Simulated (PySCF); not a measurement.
# NMR shielding calculation of C3H10Ge2

- system: C3H10Ge2, SMILES C=C[CH2][GeH2][GeH3]
- method: GIAO PBE0/pcSseg-1 NMR shielding, non-relativistic, gas phase (PySCF 2.14.0)

The geometry comes from this level: PBE0-D3(BJ)/def2-SVP. Figures and captions count atoms from 1; the log counts them from 0 in places.

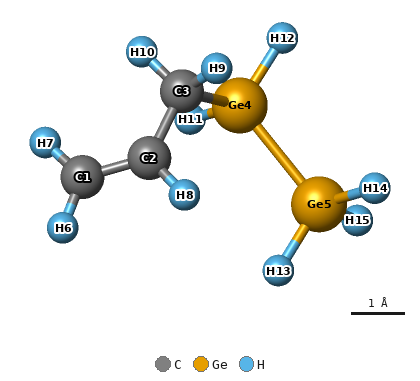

**Figure 1.** The structure (ball-and-stick view, seen at a tilt; atoms are numbered from 1 in the order of the input). Sticks mark near contacts. Bond lengths as drawn: C–C 1.34 to 1.49 Å, C–Ge 1.98 Å, C–H 1.09 to 1.10 Å, Ge–Ge 2.42 Å and Ge–H 1.54 Å.

**Input**
```
{"job": {"kind": "nmr", "xc": "PBE0", "basis": "pcSseg-1"}, "charge": 0, "multiplicity": 1}
C      2.162210     0.151337    -1.072022
C      1.492606    -0.092173     0.057812
C      0.763359    -1.350116     0.379297
Ge    -1.190658    -1.151441     0.134274
Ge    -2.016859     0.854603     1.216289
H      2.650530     1.112906    -1.247517
H      2.246607    -0.603261    -1.861141
H      1.438216     0.702988     0.812948
H      0.928193    -1.657519     1.424299
H      1.084763    -2.178972    -0.270754
H     -1.488081    -1.080489    -1.377696
H     -1.906076    -2.390218     0.717492
H     -1.212430     2.086342     0.760075
H     -1.879690     0.732694     2.747014
H     -3.500799     1.090527     0.880295
```

The first line tells a small driver script what to run in PySCF; the rest is the geometry in Å.

**The program's output**
```
coarse grid: 55096 points
cycle   1  E = -4273.0928192434  dE = -1.192e+00  |g| = 1.191e+00  |ddm| = 3.538e+00
cycle   2  E = -4273.0585080140  dE =  3.431e-02  |g| = 1.169e+00  |ddm| = 1.113e+00
cycle   3  E = -4273.1851288982  dE = -1.266e-01  |g| = 1.139e-01  |ddm| = 7.420e-01
cycle   4  E = -4273.1871463188  dE = -2.017e-03  |g| = 2.930e-02  |ddm| = 1.208e-01
cycle   5  E = -4273.1873673636  dE = -2.210e-04  |g| = 5.623e-03  |ddm| = 2.935e-02
cycle   6  E = -4273.1873726741  dE = -5.311e-06  |g| = 1.936e-03  |ddm| = 5.834e-03
final grid: 113424 points
cycle   7  E = -4273.1873742294  dE =  1.386e-06  |g| = 3.080e-03  |ddm| = 4.143e-03
cycle   8  E = -4273.1873692553  dE =  4.974e-06  |g| = 5.377e-03  |ddm| = 6.385e-03
cycle   9  E = -4273.1873766636  dE = -7.408e-06  |g| = 2.914e-04  |ddm| = 4.105e-03
cycle  10  E = -4273.1873766891  dE = -2.549e-08  |g| = 6.359e-05  |ddm| = 3.727e-04
cycle  11  E = -4273.1873766895  dE = -3.547e-10  |g| = 2.490e-06  |ddm| = 2.991e-05
```

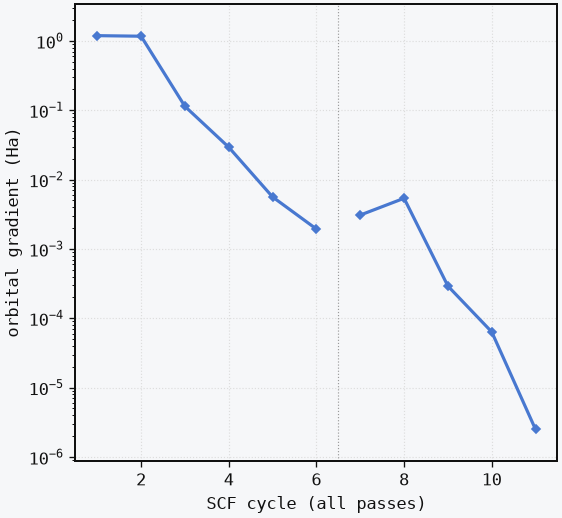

**Figure 2.** Convergence of the self-consistent field: orbital gradient against the SCF cycle. The dotted line marks the change from a coarse to the final integration grid. The first 6 cycles use a coarse grid, the final grid takes over at cycle 7, and the field converges after 11 cycles in all.

```
converged SCF energy = -4273.1873766895

GIAO shielding tensors (ppm)
atom      isotropic    diamagn.    paramagn.     s11        s22        s33       span
  0 C       62.996     254.269    -191.273    -50.857     85.930    153.916    204.773
  1 C       40.006     257.133    -217.127    -85.494     47.050    158.462    243.955
  2 C      164.068     250.833     -86.765    147.413    158.994    185.796     38.383
  3 Ge    1539.017    2756.149   -1217.132   1458.944   1509.652   1648.454    189.510
  4 Ge    1672.197    2756.532   -1084.335   1654.769   1676.603   1685.218     30.448
  5 H       26.066      29.889      -3.822     22.736     24.909     30.554      7.817
  6 H       25.989      30.808      -4.819     22.173     24.993     30.801      8.628
  7 H       25.273      32.949      -7.676     22.805     23.526     29.489      6.684
  8 H       29.540      30.156      -0.617     25.053     27.452     36.114     11.061
  9 H       29.193      30.925      -1.732     24.584     27.244     35.750     11.167
 10 H       27.478      29.497      -2.019     21.026     22.892     38.515     17.490
 11 H       27.112      28.995      -1.883     20.626     21.989     38.722     18.096
 12 H       27.599      29.117      -1.518     20.683     23.530     38.584     17.901
 13 H       27.725      28.538      -0.813     21.396     22.541     39.238     17.843
 14 H       27.757      28.135      -0.378     21.252     22.225     39.795     18.543
```

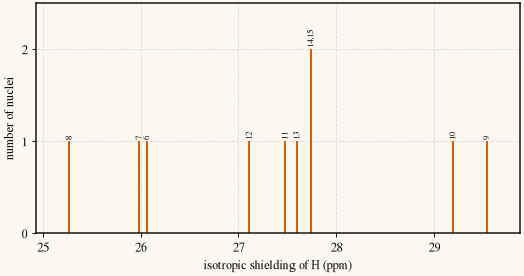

**Figure 3.** Isotropic shieldings of the hydrogen nuclei in this fixed geometry, labelled by atom number; shielding grows to the right, so chemical shift grows to the left. The least shielded is H8 (25.3 ppm), the most shielded H9 (29.5 ppm).

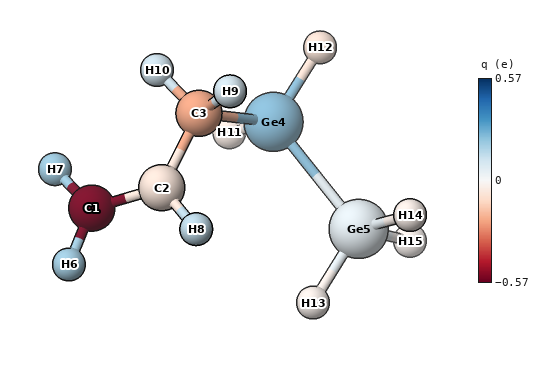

**Figure 4.** ESP-fitted charges, as the colour of each atom (ball-and-stick view, seen at a tilt; atoms are numbered from 1 in the order of the input). By element: C −0.54 to −0.07, Ge +0.06 to +0.26 and H −0.09 to +0.22 e.

**Results in brief**

```json
{"quantity": "outcome", "value": "converged"}
{"quantity": "total energy", "value": "−4273.187377 hartree"}
{"quantity": "HOMO", "value": "−7.14 eV"}
{"quantity": "LUMO", "value": "0.05 eV"}
{"quantity": "dipole moment", "value": "0.51 D"}
{"quantity": "isotropic shielding, C", "value": "40.0 to 164.1 ppm"}
{"quantity": "isotropic shielding, Ge", "value": "1539.0 to 1672.2 ppm"}
{"quantity": "isotropic shielding, H", "value": "25.3 to 29.5 ppm"}
{"quantity": "hardware", "value": "1 CPU thread, shared host"}
{"quantity": "wall time", "value": "25 s"}
{"quantity": "peak memory", "value": "0.91 GiB"}
```

**Notes**

Spin–orbit coupling is left out, which matters for the heavy atoms.
